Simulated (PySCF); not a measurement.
## NMR shielding calculation of C7H5Cl

- system: C7H5Cl
- method: GIAO wB97X/pcSseg-1 NMR shielding, non-relativistic, gas phase (PySCF 2.14.0)

The geometry comes from this level: GFN2-xTB. Figures and captions count atoms from 1; the log counts them from 0 in places.

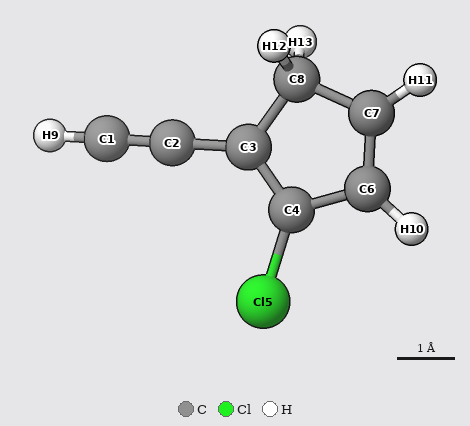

*The input geometry (ball-and-stick view, seen at a tilt; atoms are numbered from 1 in the order of the input).*

### Results in brief

- outcome: converged
- total energy: −729.721595 hartree
- HOMO: −8.51 eV
- LUMO: 0.51 eV
- dipole moment: 2.12 D
- isotropic shielding, C: 34.4 to 141.8 ppm
- isotropic shielding, Cl: 764.3 ppm
- isotropic shielding, H: 25.1 to 28.7 ppm
- hardware: 1 CPU thread, shared host
- wall time: 33 s
- peak memory: 0.78 GiB

### Notes

Settings chosen away from the usual ones: wB97X/pcSseg-1.

### The input
```
{"job": {"kind": "nmr", "xc": "wB97X", "basis": "pcSseg-1", "pop": true}, "charge": 0, "multiplicity": 1}
C      3.039696    -0.182612    -0.482014
C      1.856337    -0.065967    -0.301877
C      0.480253     0.061547    -0.092197
C     -0.280572     1.182272    -0.171712
Cl     0.264237     2.759485    -0.559127
C     -1.659034     0.867122     0.118632
C     -1.758954    -0.444383     0.378364
C     -0.416957    -1.087650     0.271103
H      4.071840    -0.277775    -0.640262
H     -2.446046     1.597683     0.116421
H     -2.649176    -0.990491     0.629957
H     -0.109365    -1.553010     1.209949
H     -0.396648    -1.865735    -0.494966
```

The first line tells a small driver script what to run in PySCF; the rest is the geometry in Å.

Launch command:
```bash
OMP_NUM_THREADS=1 python <driver script> task.json out
```

### Output
```
coarse grid: 12328 points
cycle   1  E = -729.6099648387  dE =  1.896e+00  |g| = 4.042e-01  |ddm| = 3.864e+00
cycle   2  E = -729.6359567216  dE = -2.599e-02  |g| = 3.311e-01  |ddm| = 9.164e-01
cycle   3  E = -729.6609775075  dE = -2.502e-02  |g| = 7.199e-02  |ddm| = 4.053e-01
cycle   4  E = -729.6623467653  dE = -1.369e-03  |g| = 3.116e-02  |ddm| = 1.206e-01
cycle   5  E = -729.6625945804  dE = -2.478e-04  |g| = 9.795e-03  |ddm| = 3.764e-02
cycle   6  E = -729.6626208906  dE = -2.631e-05  |g| = 3.076e-03  |ddm| = 1.374e-02
cycle   7  E = -729.6626249961  dE = -4.105e-06  |g| = 1.416e-03  |ddm| = 5.593e-03
final grid: 117064 points
cycle   8  E = -729.7215899501  dE = -1.274e-04  |g| = 4.775e-03  |ddm| = 9.944e-02
cycle   9  E = -729.7215935021  dE = -3.552e-06  |g| = 3.025e-03  |ddm| = 1.299e-02
cycle  10  E = -729.7215950931  dE = -1.591e-06  |g| = 6.004e-04  |ddm| = 3.259e-03
cycle  11  E = -729.7215951729  dE = -7.977e-08  |g| = 3.685e-04  |ddm| = 9.054e-04
cycle  12  E = -729.7215952058  dE = -3.294e-08  |g| = 7.284e-05  |ddm| = 3.962e-04
cycle  13  E = -729.7215952087  dE = -2.838e-09  |g| = 4.387e-05  |ddm| = 1.545e-04
cycle  14  E = -729.7215952097  dE = -1.046e-09  |g| = 1.751e-05  |ddm| = 8.001e-05
cycle  15  E = -729.7215952099  dE = -2.456e-10  |g| = 8.963e-06  |ddm| = 4.463e-05
```

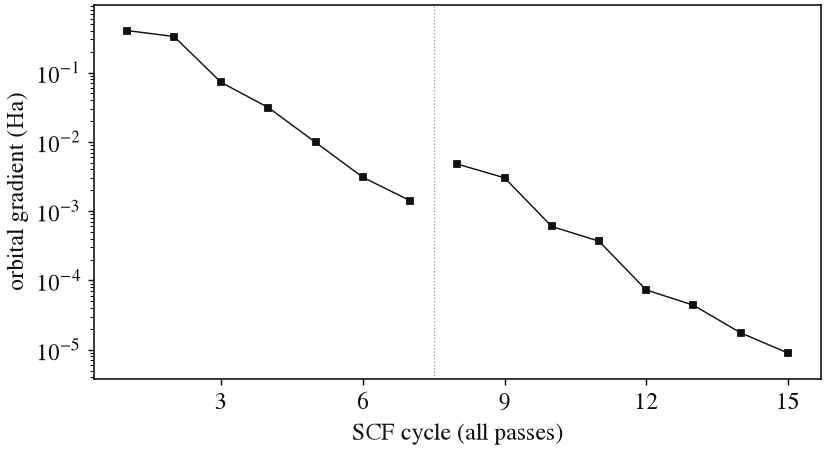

*Convergence of the self-consistent field: orbital gradient against the SCF cycle. The dotted line marks the change from a coarse to the final integration grid.*

The first 7 cycles use a coarse grid, the final grid takes over at cycle 8, and the field converges after 15 cycles in all.

```
converged SCF energy = -729.7215952099

GIAO shielding tensors (ppm)
atom      isotropic    diamagn.    paramagn.     s11        s22        s33       span
  0 C       91.714     261.382    -169.667     29.050     52.933    193.160    164.111
  1 C      109.936     246.689    -136.753      9.063     10.691    310.055    300.992
  2 C       58.546     259.533    -200.986    -36.985     66.709    145.915    182.900
  3 C       34.367     251.639    -217.272    -71.291     67.144    107.247    178.538
  4 Cl     764.309    1146.245    -381.936    529.691    790.585    972.652    442.961
  5 C       46.725     250.980    -204.255    -54.447     60.857    133.764    188.212
  6 C       45.198     255.496    -210.298    -64.861     40.032    160.424    225.285
  7 C      141.803     246.425    -104.622    131.597    135.800    158.011     26.413
  8 H       28.587      33.225      -4.638     24.463     25.210     36.089     11.626
  9 H       25.235      30.155      -4.920     22.983     25.241     27.482      4.499
 10 H       25.114      29.863      -4.749     23.800     25.627     25.915      2.116
 11 H       28.653      28.096       0.557     23.998     27.466     34.495     10.496
 12 H       28.657      28.098       0.559     24.004     27.468     34.499     10.495
```

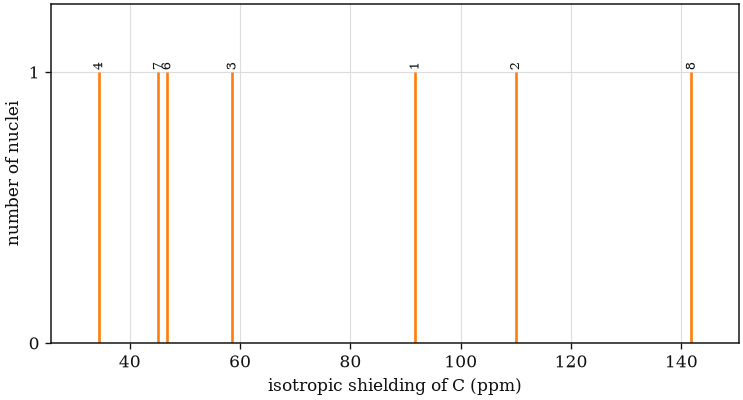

*Isotropic shieldings of the carbon nuclei in this fixed geometry, labelled by atom number; shielding grows to the right, so chemical shift grows to the left.*

The least shielded is C4 (34.4 ppm), the most shielded C8 (141.8 ppm).

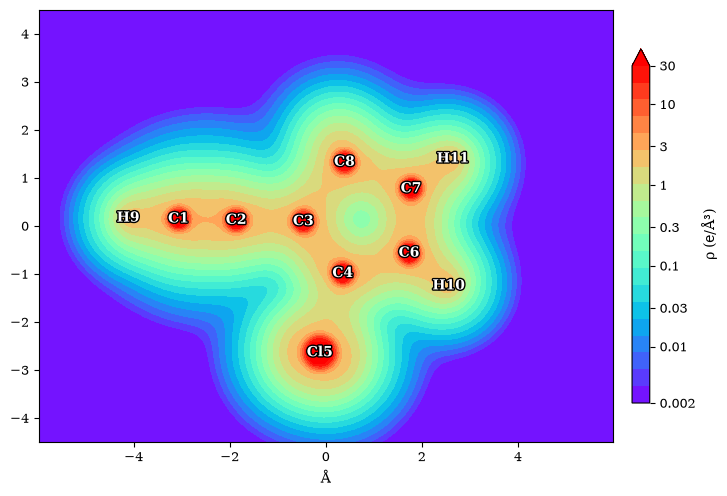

*Electron density on the plane of atoms C4, C3 and C8.*

C–C (1.34 Å): ρ is about 2.3 e/Å³ halfway.

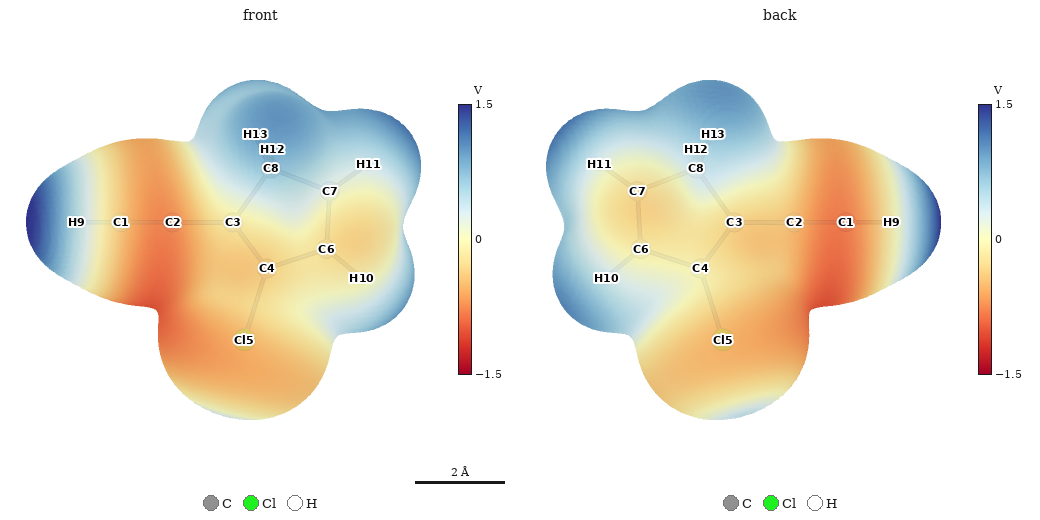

*The molecular electrostatic potential painted on the density surface at 0.002 e/bohr³, seen at a tilt and from behind; the colour scale runs from red (negative) to blue (positive).*

A positive charge is drawn to the negative regions and a negative charge to the positive ones.

Hardware: one thread of Arm Neoverse V1. The machine was shared with other jobs.
